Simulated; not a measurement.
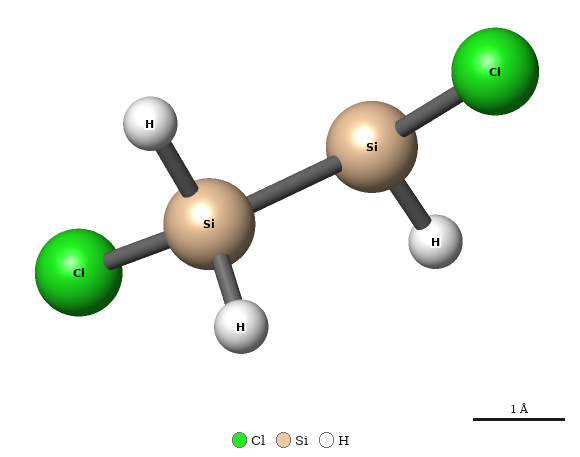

This is the input geometry for a relaxation of Si$_{2}$H$_{3}$Cl$_{2}$ (multiplicity 2) (coarse preliminary run). Style: ball-and-stick. Shown from a free direction.

The start comes from a force field.

Theory: UKS PBE-D4/def2-SVP.

Input file:
```yaml
crystal:
  periodic: [false, false, false]
  atoms:
    - {symbol: Cl, position_ang: [1.350100, 0.832300, -2.313500]}
    - {symbol: Si, position_ang: [0.619200, 1.166000, -0.412200]}
    - {symbol: Si, position_ang: [-0.243300, -0.765800, 0.474300]}
    - {symbol: Cl, position_ang: [-0.672400, -0.463400, 2.443100]}
    - {symbol: H, position_ang: [-0.407400, 2.232200, -0.504400]}
    - {symbol: H, position_ang: [-1.426200, -1.225600, -0.228000]}
    - {symbol: H, position_ang: [0.841200, -1.843700, 0.495100]}
basis:
  gaussian: {orbitals: def2-SVP}
magnetization: {spin_polarized: true, initial_magnetization: 1}
hamiltonian: {xc: pbe, dispersion: d4}
relax: {f_tol: 0.03, max_steps: 200}
```

**Predict the outcome.**

The energy falls by 2.87 kcal/mol in 7 geometry steps. Largest force component: 1.4 eV/Å at the start, 0.023 eV/Å at the end. The forces were under the threshold at step 3 (counted from 0), but the run went on from there. The largest move after the best rigid fit is that of Cl1, 0.20 Å. Largest moves by element: Cl 0.20 Å, H 0.19 Å, Si 0.07 Å. Among the contacts that change: Si2–Si3 2.294 → 2.351 Å, Si3–H6 1.450 → 1.506 Å, Si3–Cl4 2.038 → 2.091 Å, Cl1–Si2 2.064 → 2.097 Å. Among the angles between lasting bonds that change: Cl4–Si3–H7 103.9° → 109.8°, Cl1–Si2–Si3 110.7° → 107.2°, Si2–Si3–Cl4 109.1° → 105.9°. The run took roughly 19 core-seconds on a shared host.

History of the run:

| step | E − E(0), kcal/mol | largest force component, eV/Å |
| --- | --- | --- |
| 0 | 0.00 | 1.3580 |
| 1 | -2.44 | 0.2751 |
| 2 | -2.78 | 0.0910 |
| 3 | -2.80 | 0.0211 |
| 4 | -2.81 | 0.0222 |
| 5 | -2.84 | 0.0753 |
| 6 | -2.87 | 0.0202 |
| 7 | -2.87 | 0.0234 |

Final geometry:

```xyz
7

Cl    1.1801    0.8071   -2.4067
Si    0.6827    1.1808   -0.4040
Si   -0.1900   -0.8146    0.4813
Cl   -0.8242   -0.3537    2.4202
H    -0.3090    2.3214   -0.3661
H    -1.3610   -1.3432   -0.3039
H     0.8824   -1.8659    0.5337
```

The end point in the same view:

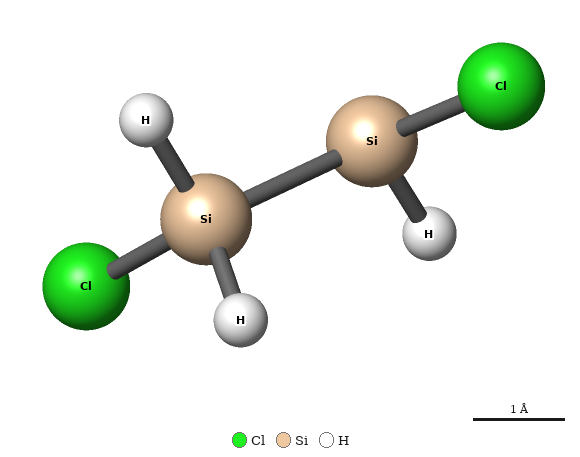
